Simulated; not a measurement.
# 1T-PtSSe 6 layers from above and from the side

1T-PtSSe 6 layers; a = 3.668 Å in the plane. This is the relaxed structure, by PBE with D3(BJ) dispersion.

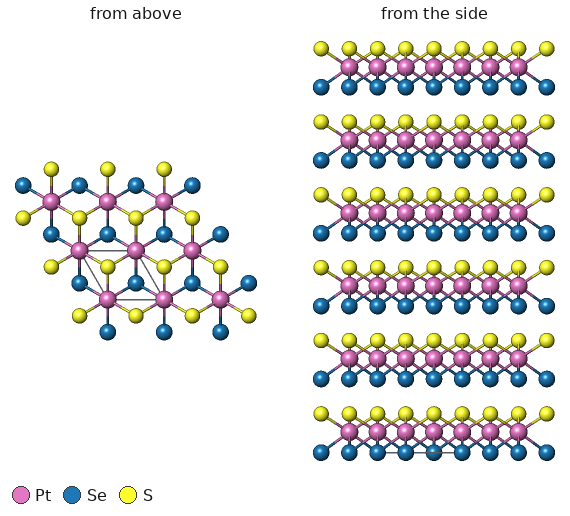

Six layers lie on one another. The gap between them, from the highest nuclei of one to the lowest of the next, measures 2.23, 2.24, 2.26 or 2.27 Å, and no bonds cross it. The closest atoms on its two sides are 3.10 Å apart. Around each Pt lie three Se and three S, at the corners of a distorted octahedron, 2.42–2.51 Å away. Seen from above, the upper and lower neighbours of Pt show at different places, turned by about 60°, which tells the octahedron from a prism.

Run time: 55 min on 4 threads of Arm Neoverse N1, shared host (cell relaxation, PBE-D3(BJ), PtSeS, 18 atoms, k-mesh 12×12×1, cutoff 420 eV).
